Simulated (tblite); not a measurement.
## Geometry relaxation of C3H13FN2Si3 (part 1 of 4)

C3H13FN2Si3, computed with GFN2-xTB geometry optimisation, gas phase (tblite 0.8.0).

It belongs to a series of runs on one base structure; here: H on C replaced by NHSiH3.

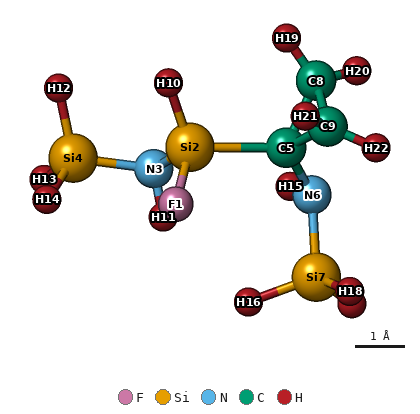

Fig. 1: The structure as given in the input (ball-and-stick view, seen at a tilt; atoms are numbered from 1 in the order of the input).

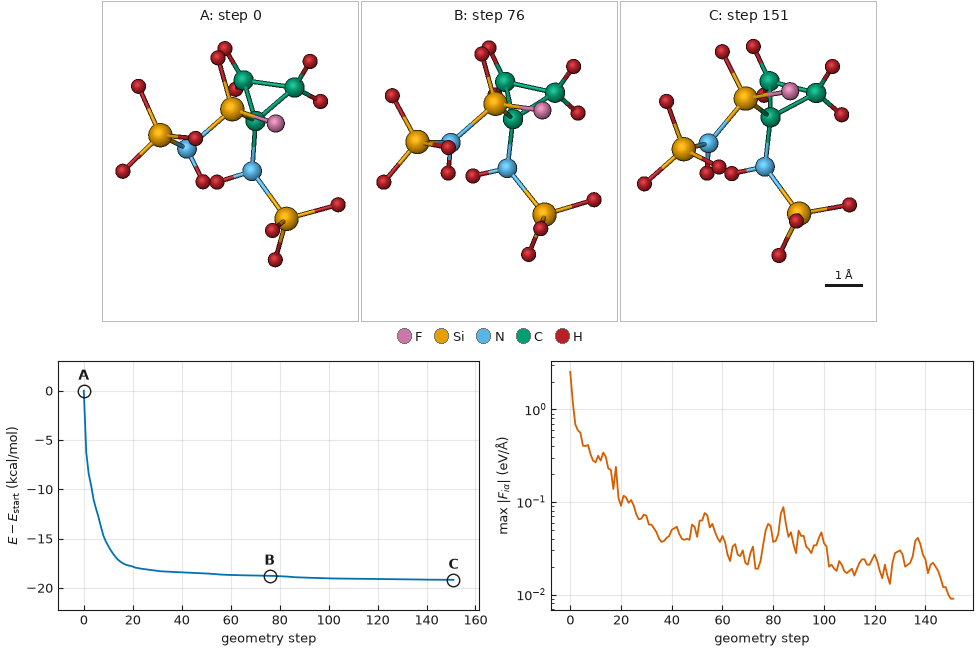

Fig. 2: Frames of the relaxation (ball-and-stick view, seen at a tilt) above the curves, on which the letters mark them (steps are counted from 0).

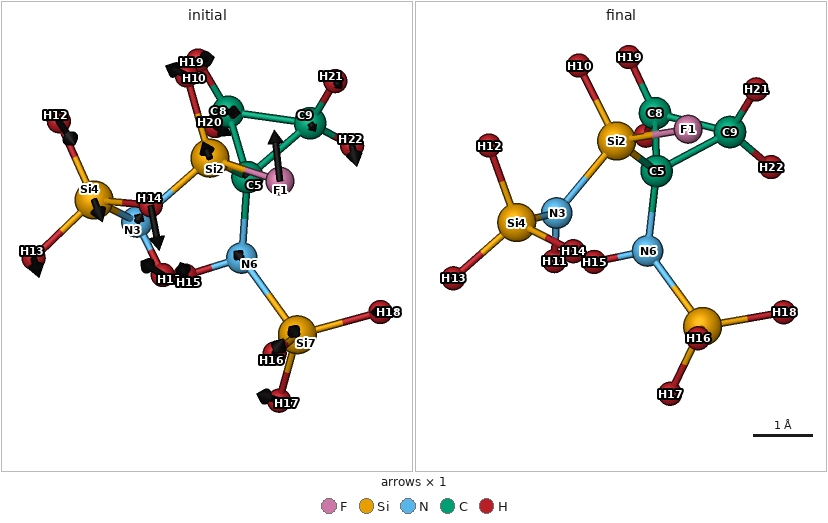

Fig. 3: Before (left) and after (right) the relaxation, at one scale (ball-and-stick view, seen at a tilt). The black arrows give the displacements, at true length. After 151 geometry steps the energy has fallen by 19.2 kcal/mol. The largest force component goes from 2.6 to 0.009 eV/Å. The largest move after the best rigid fit is that of F1, 0.91 Å. Largest moves by element: F 0.91 Å, H 0.85 Å, Si 0.47 Å, C 0.29 Å, N 0.23 Å. Among the contacts that change: Si2–C5 2.003 → 1.887 Å, N3–Si4 1.677 → 1.736 Å, C5–N6 1.493 → 1.438 Å, Si2–H10 1.491 → 1.455 Å. Among the angles that change: Si2–N3–Si4 109.4° → 127.9°, Si7–N6–H15 107.1° → 119.1°, Si2–N3–H11 105.7° → 115.4°. (Atoms are counted from 1 in the order of the input.)

These pictures come from the run below.

### Input
```
{"job": {"kind": "relax", "xc": "GFN2-xTB", "basis": "xTB"}, "charge": 0, "multiplicity": 1}
F      0.115800     0.340000     1.964000
Si     0.750100    -0.377400     0.682200
N      1.749300     0.759500    -0.082000
Si     3.159500     0.945800     0.805600
C     -0.769700    -0.760700    -0.564700
N     -1.216300     0.343200    -1.466000
Si    -2.054300     1.748100    -0.984800
C     -0.727100    -2.155600    -1.146700
C     -1.744900    -1.810300    -0.100200
H      1.456400    -1.635600     1.056800
H      1.230500     1.639400    -0.066000
H      3.902100    -0.343600     0.842500
H      3.961400     1.967900     0.133400
H      2.846000     1.429700     2.169200
H     -0.427800     0.646000    -2.040000
H     -1.107100     2.562500    -0.177800
H     -2.438800     2.482900    -2.202800
H     -3.236500     1.345100    -0.179600
H      0.056600    -2.846700    -0.870800
H     -1.085700    -2.302000    -2.159700
H     -1.643600    -2.241200     0.887700
H     -2.786100    -1.717700    -0.414100
```

The first line tells a small driver script what to run in tblite; the rest is the geometry in Å.

Launch command:
```bash
OMP_NUM_THREADS=1 python <driver script> task.json out
```

### Log
```
step      E/eV     max force
  0    -786.48915    3.199
  1    -786.75974    1.587
  2    -786.85437    0.698
  3    -786.90610    0.597
  4    -786.96748    0.851
  5    -787.00819    0.570
  6    -787.04445    0.567
  7    -787.08724    0.563
  8    -787.12630    0.387
  9    -787.15190    0.343
 10    -787.17195    0.329
 11    -787.19066    0.348
 12    -787.20646    0.314
 13    -787.22069    0.362
 14    -787.23235    0.319
 15    -787.24123    0.253
 16    -787.24826    0.247
 17    -787.25350    0.159
 18    -787.25688    0.335
 19    -787.25941    0.142
 20    -787.26245    0.119
 21    -787.26700    0.119
 22    -787.26874    0.115
 23    -787.27116    0.103
 24    -787.27262    0.110
 25    -787.27425    0.098
 26    -787.27576    0.077
 27    -787.27728    0.082
 28    -787.27867    0.075
 29    -787.28011    0.085
 30    -787.28148    0.077
 31    -787.28263    0.059
 32    -787.28352    0.058
 33    -787.28419    0.053
 34    -787.28474    0.051
 35    -787.28525    0.047
 36    -787.28581    0.046
 37    -787.28639    0.044
 38    -787.28691    0.043
 39    -787.28739    0.045
 40    -787.28791    0.056
 41    -787.28855    0.067
 42    -787.28925    0.058
 43    -787.28983    0.049
 44    -787.29024    0.045
 45    -787.29058    0.045
 46    -787.29095    0.047
 47    -787.29136    0.046
 48    -787.29180    0.065
 49    -787.29226    0.062
 50    -787.29279    0.051
 51    -787.29340    0.064
 52    -787.29412    0.064
 53    -787.29496    0.082
 54    -787.29592    0.078
 55    -787.29687    0.068
 56    -787.29765    0.059
 57    -787.29822    0.048
 58    -787.29865    0.044
 59    -787.29903    0.051
 60    -787.29942    0.057
 61    -787.29983    0.045
 62    -787.30017    0.033
 63    -787.30043    0.030
 64    -787.30064    0.045
 65    -787.30089    0.045
 66    -787.30115    0.039
 67    -787.30135    0.028
 68    -787.30149    0.040
 69    -787.30160    0.029
 70    -787.30178    0.023
 71    -787.30196    0.036
 72    -787.30213    0.034
 73    -787.30224    0.021
 74    -787.30233    0.023
 75    -787.30246    0.026
 76    -787.30270    0.048
 77    -787.30314    0.069
 78    -787.30370    0.081
 79    -787.30423    0.075
 80    -787.30474    0.047
 81    -787.30521    0.051
 82    -787.30569    0.062
 83    -787.30643    0.107
 84    -787.30744    0.113
 85    -787.30837    0.079
 86    -787.30913    0.050
 87    -787.30960    0.056
 88    -787.31003    0.051
 89    -787.31042    0.034
 90    -787.31092    0.065
 91    -787.31127    0.051
 92    -787.31160    0.051
 93    -787.31196    0.039
 94    -787.31233    0.035
 95    -787.31271    0.041
 96    -787.31307    0.041
 97    -787.31341    0.040
 98    -787.31371    0.044
 99    -787.31400    0.049
100    -787.31430    0.040
101    -787.31464    0.039
102    -787.31484    0.023
103    -787.31496    0.025
104    -787.31506    0.023
105    -787.31519    0.023
106    -787.31535    0.028
107    -787.31550    0.023
108    -787.31560    0.019
109    -787.31568    0.017
110    -787.31575    0.020
111    -787.31583    0.021
112    -787.31594    0.021
113    -787.31605    0.023
114    -787.31617    0.023
115    -787.31628    0.027
116    -787.31639    0.026
117    -787.31649    0.021
118    -787.31659    0.021
119    -787.31668    0.024
120    -787.31679    0.028
121    -787.31693    0.027
122    -787.31707    0.026
123    -787.31720    0.022
124    -787.31729    0.024
125    -787.31736    0.019
126    -787.31743    0.017
127    -787.31749    0.023
128    -787.31757    0.030
129    -787.31769    0.031
130    -787.31785    0.036
131    -787.31804    0.034
132    -787.31822    0.025
133    -787.31835    0.022
134    -787.31845    0.023
135    -787.31857    0.029
136    -787.31877    0.042
137    -787.31908    0.046
138    -787.31949    0.044
139    -787.31979    0.033
140    -787.31999    0.025
141    -787.32010    0.018
142    -787.32019    0.021
143    -787.32031    0.023
144    -787.32044    0.023
145    -787.32054    0.020
146    -787.32060    0.016
147    -787.32065    0.013
148    -787.32070    0.013
149    -787.32074    0.011
150    -787.32076    0.010
151    -787.32078    0.010
```

### Trajectory as extended XYZ (Å, eV, eV/Å), 37 of the 152 frames kept, from step=0 to step=151
```
22
Properties=species:S:1:pos:R:3:forces:R:3 step=0 energy=-786.48915
F     0.1158    0.3400    1.9640   -0.1590   0.0140   0.5760
Si    0.7501   -0.3774    0.6822   -2.0950  -2.0320  -1.3100
N     1.7493    0.7595   -0.0820   -1.2880   0.6780  -0.7340
Si    3.1595    0.9458    0.8056    2.5520   0.4170   1.2450
C    -0.7697   -0.7607   -0.5647    1.1040   0.7880   0.3290
N    -1.2163    0.3432   -1.4660    0.8990  -1.4590   0.4320
Si   -2.0543    1.7481   -0.9848   -0.5250   0.3680   0.7620
C    -0.7271   -2.1556   -1.1467   -0.4350   0.0180  -0.0790
C    -1.7449   -1.8103   -0.1002   -0.3300   0.3130  -0.4190
H     1.4564   -1.6356    1.0568   -0.4100   0.6940  -0.0450
H     1.2305    1.6394   -0.0660    0.2370  -0.1500  -0.5380
H     3.9021   -0.3436    0.8425   -0.3290   0.4220  -0.0200
H     3.9614    1.9679    0.1334   -0.0520  -0.0100  -0.0630
H     2.8460    1.4297    2.1692    0.2200  -0.1570  -0.1260
H    -0.4278    0.6460   -2.0400   -0.1290  -0.5740   0.0290
H    -1.1071    2.5625   -0.1778   -0.3190   0.1660  -0.0110
H    -2.4388    2.4829   -2.2028    0.1070  -0.1660   0.1320
H    -3.2365    1.3451   -0.1796    0.3660   0.1320  -0.2450
H     0.0566   -2.8467   -0.8708    0.1000   0.1920  -0.0270
H    -1.0857   -2.3020   -2.1597    0.0330   0.1080   0.1250
H    -1.6436   -2.2412    0.8877    0.0940   0.1980  -0.0630
H    -2.7861   -1.7177   -0.4141    0.3600   0.0410   0.0480
22
Properties=species:S:1:pos:R:3:forces:R:3 step=4 energy=-786.96748
F     0.1114    0.3013    1.9727   -0.1950  -0.3280   0.0060
Si    0.6494   -0.4271    0.6147    0.5610   0.4390   0.4650
N     1.7272    0.7553   -0.0411    0.0480   0.1920   0.2610
Si    3.2263    0.9690    0.8365   -0.2310   0.1140  -0.1360
C    -0.7430   -0.7625   -0.5647   -0.2420  -0.0030  -0.1470
N    -1.1860    0.3042   -1.4255   -0.0800   0.1670  -0.2080
Si   -2.0456    1.7281   -0.9521    0.0820   0.0030   0.0010
C    -0.7411   -2.1549   -1.1459   -0.0310  -0.0860  -0.1510
C    -1.7436   -1.7823   -0.1107   -0.1850  -0.1760  -0.0370
H     1.4134   -1.5851    1.0540   -0.1950   0.0060  -0.0040
H     1.2403    1.6460   -0.1198    0.2020  -0.2300  -0.2970
H     3.8892   -0.3272    0.8424    0.0400  -0.0190  -0.0070
H     3.9753    1.9869    0.1144    0.0360   0.0650  -0.0860
H     2.8727    1.4204    2.1776    0.2200   0.0210   0.1840
H    -0.4315    0.5828   -2.0421    0.0370  -0.3200  -0.1330
H    -1.1401    2.5853   -0.1729   -0.1270   0.1880   0.1280
H    -2.4244    2.4564   -2.1817    0.1310  -0.2460   0.1420
H    -3.2223    1.3492   -0.1879   -0.0530  -0.0840   0.0780
H     0.0566   -2.8267   -0.8750    0.0760  -0.0410   0.0050
H    -1.0861   -2.2850   -2.1571   -0.0670   0.0640  -0.1180
H    -1.6365   -2.2151    0.8706    0.0320   0.0780   0.1360
H    -2.7720   -1.6997   -0.4200   -0.0600   0.1960  -0.0830
22
Properties=species:S:1:pos:R:3:forces:R:3 step=8 energy=-787.12630
F     0.0439    0.1970    2.0103   -0.2740   0.0350   0.2520
Si    0.6427   -0.3873    0.6288   -0.2490  -0.2110   0.0780
N     1.7386    0.7840    0.0452   -0.0630   0.0850  -0.2890
Si    3.2497    1.0149    0.8467    0.2710   0.0010   0.2360
C    -0.7515   -0.7723   -0.5726    0.1490   0.0710   0.0940
N    -1.1797    0.2984   -1.4364    0.0720  -0.1480  -0.0140
Si   -2.0182    1.7088   -0.9117    0.0190  -0.0250   0.0500
C    -0.7564   -2.1636   -1.1655    0.0410   0.1450   0.0520
C    -1.7616   -1.7894   -0.1260    0.0440   0.1700   0.0310
H     1.3443   -1.5631    1.0581    0.1920  -0.3280   0.0720
H     1.2841    1.6295   -0.2516    0.0300   0.1510  -0.2260
H     3.8846   -0.3064    0.8391    0.0250   0.1270  -0.0320
H     3.9926    2.0179    0.0782   -0.0960  -0.0520   0.0530
H     2.9594    1.4190    2.2262    0.2230   0.0870   0.0080
H    -0.4256    0.4572   -2.0915   -0.1710   0.1530  -0.2110
H    -1.2012    2.6520   -0.1323   -0.0120   0.0000   0.1360
H    -2.3827    2.3798   -2.1453   -0.0230   0.0810  -0.2810
H    -3.2181    1.3285   -0.1748    0.0740  -0.1210   0.0700
H     0.0621   -2.8151   -0.8858   -0.1720  -0.0450  -0.1350
H    -1.1025   -2.2590   -2.1860    0.0470  -0.0520   0.0980
H    -1.6312   -2.1729    0.8778   -0.1880  -0.0660  -0.1220
H    -2.7835   -1.6384   -0.4447    0.0600  -0.0580   0.0800
22
Properties=species:S:1:pos:R:3:forces:R:3 step=13 energy=-787.22069
F    -0.0434    0.1417    2.0592    0.0630  -0.0670  -0.1360
Si    0.6348   -0.3889    0.6769    0.1140   0.0420   0.0100
N     1.7289    0.7997    0.0659   -0.0690   0.0400   0.2010
Si    3.2589    1.0346    0.8692   -0.1070  -0.0060  -0.0600
C    -0.7257   -0.7587   -0.5652   -0.0080   0.0210  -0.0110
N    -1.1653    0.2940   -1.4386    0.0470   0.1600   0.0040
Si   -2.0034    1.7014   -0.9090   -0.0870   0.1300  -0.0220
C    -0.7573   -2.1413   -1.1627   -0.0020  -0.0710  -0.0120
C    -1.7600   -1.7549   -0.1278   -0.0440  -0.1040  -0.0070
H     1.3441   -1.6024    1.0712   -0.0360   0.1860  -0.0030
H     1.3261    1.6276   -0.3618    0.0780  -0.3420   0.0880
H     3.9005   -0.2769    0.8302    0.0500   0.0120   0.0010
H     3.9806    2.0265    0.0737   -0.0500   0.0230   0.0210
H     3.0618    1.4481    2.2616    0.0790   0.0590  -0.0380
H    -0.4769    0.4374   -2.1666   -0.1080   0.0170  -0.0490
H    -1.2391    2.6693   -0.0846   -0.0470  -0.1380  -0.0630
H    -2.3607    2.3522   -2.1760    0.0370  -0.0200   0.0570
H    -3.1869    1.2845   -0.1536    0.1020  -0.0550  -0.0360
H     0.0305   -2.8322   -0.9148    0.0510  -0.0840   0.1160
H    -1.1028   -2.2500   -2.1784   -0.0600   0.1100  -0.0650
H    -1.6741   -2.1753    0.8606    0.0350  -0.0240   0.0860
H    -2.7809   -1.6172   -0.4432   -0.0370   0.1130  -0.0810
22
Properties=species:S:1:pos:R:3:forces:R:3 step=17 energy=-787.25350
F    -0.0849    0.0881    2.0670   -0.0070   0.0540   0.0410
Si    0.6254   -0.3878    0.6908   -0.0560  -0.0560  -0.0070
N     1.7172    0.8100    0.1327    0.0430   0.0320   0.0200
Si    3.2626    1.0505    0.8793    0.1380  -0.0020   0.0570
C    -0.7159   -0.7553   -0.5670   -0.0400  -0.0320  -0.0170
N    -1.1448    0.3130   -1.4282   -0.0030  -0.0580  -0.0350
Si   -2.0020    1.7059   -0.9072   -0.0030  -0.0650  -0.0090
C    -0.7609   -2.1399   -1.1647   -0.0280   0.0220  -0.0120
C    -1.7653   -1.7466   -0.1327   -0.0100   0.0100  -0.0290
H     1.3337   -1.5865    1.0814    0.1220  -0.0770   0.0660
H     1.3603    1.5685   -0.4260   -0.0550  -0.0990   0.0260
H     3.9177   -0.2542    0.8254    0.0550  -0.0110   0.0060
H     3.9658    2.0423    0.0689   -0.0550   0.0380  -0.0230
H     3.1421    1.4747    2.2759   -0.0050   0.0470  -0.0190
H    -0.5268    0.4128   -2.2212   -0.0350  -0.0010   0.0050
H    -1.2732    2.6645   -0.0641    0.0880   0.0340   0.0180
H    -2.3396    2.3302   -2.1822   -0.0420   0.0940  -0.0550
H    -3.1550    1.2461   -0.1464   -0.0960  -0.0590   0.0180
H     0.0162   -2.8485   -0.9116   -0.0710   0.0540   0.0130
H    -1.1125   -2.2197   -2.1835    0.0240   0.0020   0.0010
H    -1.6902   -2.1716    0.8586    0.0110   0.0430  -0.0510
H    -2.7804   -1.5773   -0.4593    0.0250   0.0310  -0.0150
```

Cost: the GFN2-xTB geometry optimisation behind this (22 atoms in its input) took 2.7 s on one thread of Arm Neoverse N1, with a peak memory of 0.18 GiB. The host was shared with other jobs.
